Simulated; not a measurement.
# Layer-resolved density of states of La/Pd(100)

The density of states of La/Pd(100), projected onto the atoms of each layer (PBE, 6 × 6 k-points in the plane). Symbols along the top name the layers, the dashed line is the Fermi level. The brightest or darkest 1 % of values share one colour.

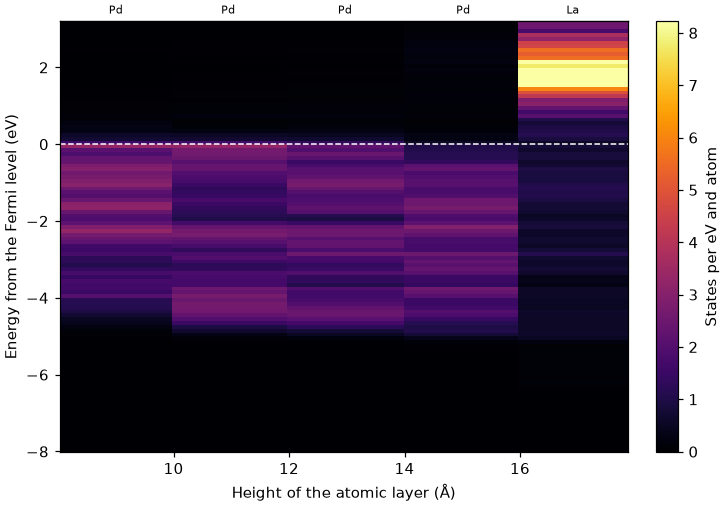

Within 1 eV of the Fermi level the Pd layer at 9.0 Å has the most states, 1.51 per eV and atom, and the Pd layer at 15.0 Å the fewest, 0.89. There is one La atom to 30.3 Å² of surface. La sits on the upper face alone, at bridge sites; whether it would rather sit elsewhere isn't told here. The lower face is bare. Only some of the empty bands were computed, so the map stops below the last of them and may lack states near its top.

The run (relaxation of atoms and DOS, PBE, LaPd16, 17 atoms, k-mesh 6×6×1, cutoff 420 eV) took 17 min on 4 threads of Arm Neoverse V1, shared host.
